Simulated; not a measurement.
# Layer-resolved density of states of Na/Ag(100)

The density of states of Na/Ag(100), projected onto the atoms of each layer (PBEsol, 5 × 5 k-points in the plane). Symbols along the top name the layers, the dashed line is the Fermi level. The brightest or darkest 1 % of values share one colour.

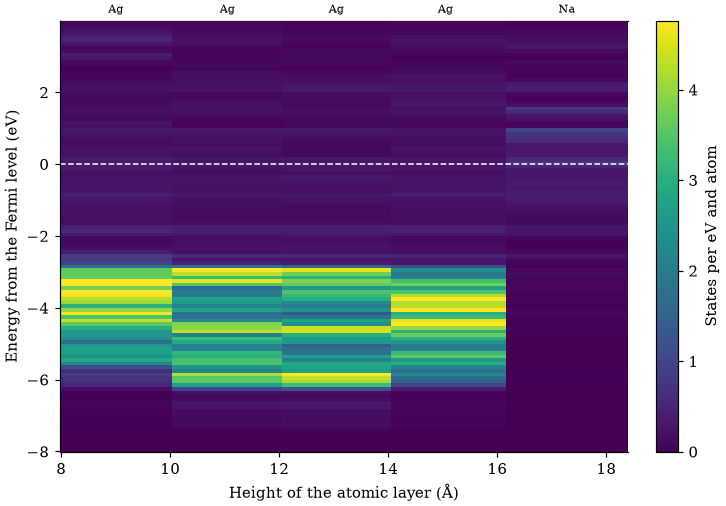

Within 1 eV of the Fermi level the Na layer at 17.3 Å has the most states, 0.44 per eV and atom, and the Ag layer at 13.0 Å the fewest, 0.21. There is one Na atom to 16.7 Å² of surface. Na sits on the upper face alone, in hollows; whether it would rather sit elsewhere isn't told here. The lower face is bare.

Values given without a source come from calculations.

Run time: 2.8 min on 4 threads of Arm Neoverse V1, shared host (relaxation of atoms and DOS, PBEsol, NaAg8, 18 atoms, k-mesh 5×5×1, cutoff 420 eV).
